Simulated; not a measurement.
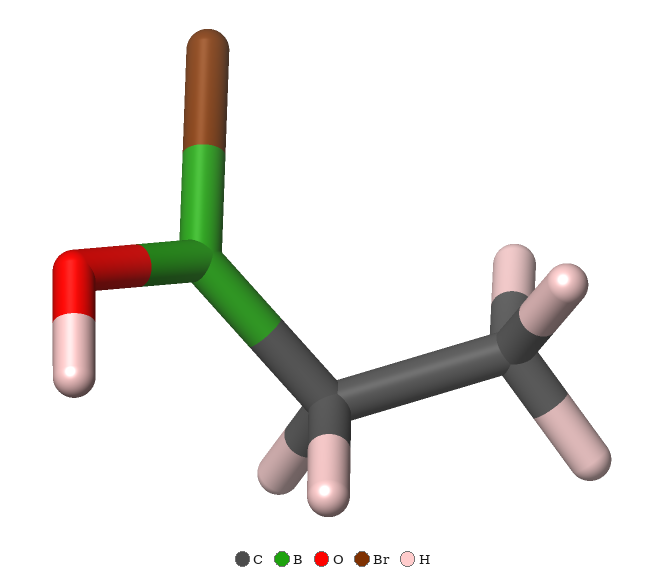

The picture shows the input geometry.

The calculation was set up as follows.

```yaml
crystal:
  periodic: [false, false, false]
  atoms:
    - {symbol: C, position_ang: [-0.889308, 0.824327, 0.799847]}
    - {symbol: C, position_ang: [0.320791, -0.039035, 0.458215]}
    - {symbol: B, position_ang: [0.488989, -0.453903, -1.044310]}
    - {symbol: O, position_ang: [0.961348, -1.645641, -1.459955]}
    - {symbol: Br, position_ang: [0.069617, 0.792836, -2.465057]}
    - {symbol: H, position_ang: [-0.900280, 1.088013, 1.859441]}
    - {symbol: H, position_ang: [-0.885034, 1.749013, 0.220723]}
    - {symbol: H, position_ang: [-1.823781, 0.304613, 0.576100]}
    - {symbol: H, position_ang: [0.331254, -0.939463, 1.086170]}
    - {symbol: H, position_ang: [1.238462, 0.506914, 0.721839]}
    - {symbol: H, position_ang: [1.153241, -2.244573, -0.732214]}
basis:
  gaussian: {orbitals: "6-31G*"}
hamiltonian: {xc: {name: r2SCAN}, dispersion: d3bj}
md: {timestep: 1 fs, n_steps: 50, ensemble: nvt_nose_hoover, temperature: 1500, initial_velocities: maxwell_boltzmann, seed: 78}
```

It was started with:

```sh
dft run in.yaml --threads 4 --pin off --events-out ev --progress --plain --max-ram 10444MiB
```

What the program printed (its end):

```
mean field -74931.69692496 eV, -2753.6890714638 hartree, gradient 2.5e-5 eV, S^2 0.000000; 1 other end points of the search recorded, 0 dependent functions left out
the calculation of the forces begins
reference -74931.69693291 eV, -2753.6890717560 hartree; 33, 33 occupied and 74, 74 virtual orbitals, 1232 factors
md step    50: t =    50.00 fs  T =  1015.0 K  F+E_penalty+E_count = -74931.76330495 eV  E_kin = 1.180794 eV  conserved = -74930.69416457 eV  (49 SCF iters, 3 dispersion substeps)
Total energy: -74931.76331290 eV, -2753.6915111757 hartree
Atom 0 at    -0.964435     0.739610     0.856235 Å, force     0.613854    -1.827557    -1.868922 eV/Å
Atom 1 at     0.422735     0.008414     0.434705 Å, force     0.362561     0.070887     2.831000 eV/Å
Atom 2 at     0.482730    -0.460061    -1.015502 Å, force     0.546230     0.140669    -1.452150 eV/Å
Atom 3 at     0.917708    -1.689285    -1.400894 Å, force    -0.899930    -0.255892     0.352088 eV/Å
Atom 4 at     0.077641     0.812564    -2.489562 Å, force     0.171683    -0.356509     0.367007 eV/Å
Atom 5 at    -0.851036     1.084006     1.839978 Å, force     0.085441     0.689410     1.682183 eV/Å
Atom 6 at    -1.172651     1.636073     0.179262 Å, force    -0.008114    -1.487456     0.669266 eV/Å
Atom 7 at    -1.768729    -0.092874     0.891802 Å, force     0.871342     1.656169    -0.461592 eV/Å
Atom 8 at     0.683672    -0.948042     1.146605 Å, force    -0.872163     2.140895    -1.304198 eV/Å
Atom 9 at     1.334902     0.711457     0.632435 Å, force    -1.502640    -0.901669    -0.409274 eV/Å
Atom 10 at     0.691921    -2.287092    -0.653636 Å, force     0.631736     0.131053    -0.405408 eV/Å
Dipole moment:    -0.039028    -0.288967     0.675311 e Å
```

Self-consistency was reached.

Time and hardware: the calculation behind this (11 atoms in its input) needed 89 s of wall time on 4 threads of Arm Neoverse V2. The host was shared with other jobs. The program was a development build.
